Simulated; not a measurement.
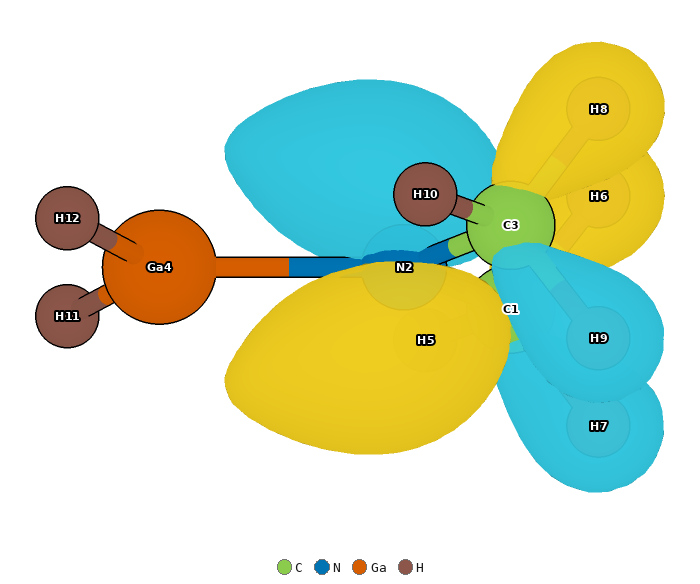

C₂H₈GaN. One frontier orbital at ±0.15 Å⁻³ᐟ² (yellow and cyan are the two phases), seen from one side.

Geometry: PBE0-D4/def2-TZVP.

Level of theory: RKS PBE0-D4/def2-TZVPP.

```yaml
atoms:
  - { symbol: C, position_ang: [-0.1585, 1.3127, -0.4632] }
  - { symbol: N, position_ang: [-0.0288, -0.0562, -0.0359] }
  - { symbol: C, position_ang: [0.7326, -0.1933, 1.1784] }
  - { symbol: Ga, position_ang: [-0.7510, -1.4643, -0.9357] }
  - { symbol: H, position_ang: [-0.7404, 1.3772, -1.3847] }
  - { symbol: H, position_ang: [-0.6615, 1.9275, 0.2977] }
  - { symbol: H, position_ang: [0.8232, 1.7721, -0.6506] }
  - { symbol: H, position_ang: [0.2684, 0.3562, 2.0106] }
  - { symbol: H, position_ang: [1.7530, 0.2007, 1.0622] }
  - { symbol: H, position_ang: [0.8095, -1.2424, 1.4709] }
  - { symbol: H, position_ang: [-1.5440, -1.1147, -2.2345] }
  - { symbol: H, position_ang: [-0.5024, -2.8754, -0.3152] }
```

**Which orbital is it: HOMO or LUMO?**

The HOMO, at −6.34 eV. Its weight (Hirshfeld) is mainly on N2 (about 50 %), Ga4 (about 15 %), C1 (about 10 %) and C3 (about 10 %).

Cost: a run of the PBE0-D4/def2-TZVPP single point behind this (12 atoms in its input) needed 3.2 s of wall time on 4 threads of Arm Neoverse V1. The command was `dft run in.yaml --threads 4 --pin off --events-out ev --progress --plain --max-ram 10444MiB`. The host was shared, and the program was a development build.
